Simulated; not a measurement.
# Bands of 1T-CaBr₂ 3 layers along high-symmetry lines

1T-CaBr₂ 3 layers, a = 4.213 Å in the plane. The bands below were computed with PBE (a plane-wave cutoff of 420 eV and 12 × 12 × 1 k-points). Zero is the top of the valence band.

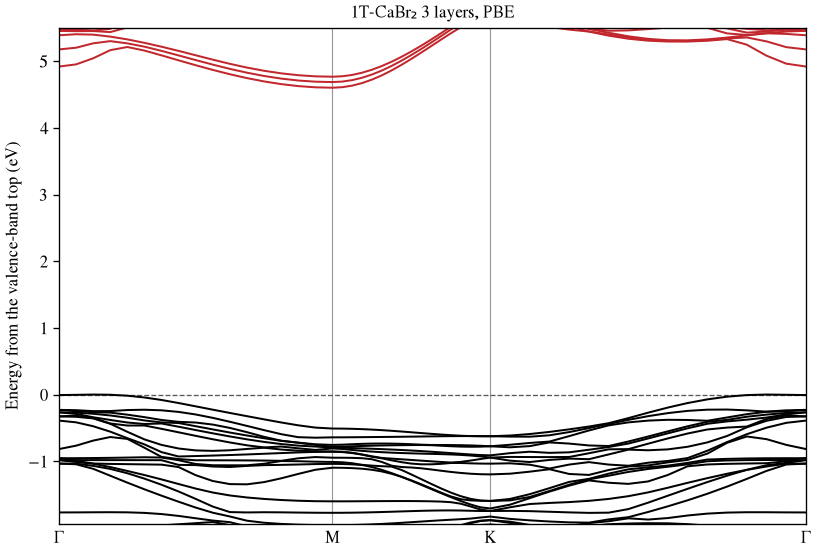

On the lines shown, the highest filled state is between Γ and K (about 13 % of the way from Γ), the lowest empty one at M. That makes an indirect gap of 4.60 eV. Vertical transitions start at 4.93 eV, at Γ. Gaps from PBE tend to fall short of measured ones, often by a third or more. Spin–orbit coupling isn't included.

```
point  highest filled (eV)  lowest empty (eV)  difference (eV)
    Γ                −0.01               4.92             4.93
    M                −0.51               4.60             5.11
    K                −0.63               5.66             6.29
```

Some of these levels lie outside the frame of the plot.

Cost of the run (SCF, bands and DOS, PBE-D3(BJ), CaBr2, 9 atoms, k-mesh 12×12×1, cutoff 420 eV): 20 s of wall time on 4 threads of Intel Xeon Platinum 8488C (Sapphire Rapids), shared host.
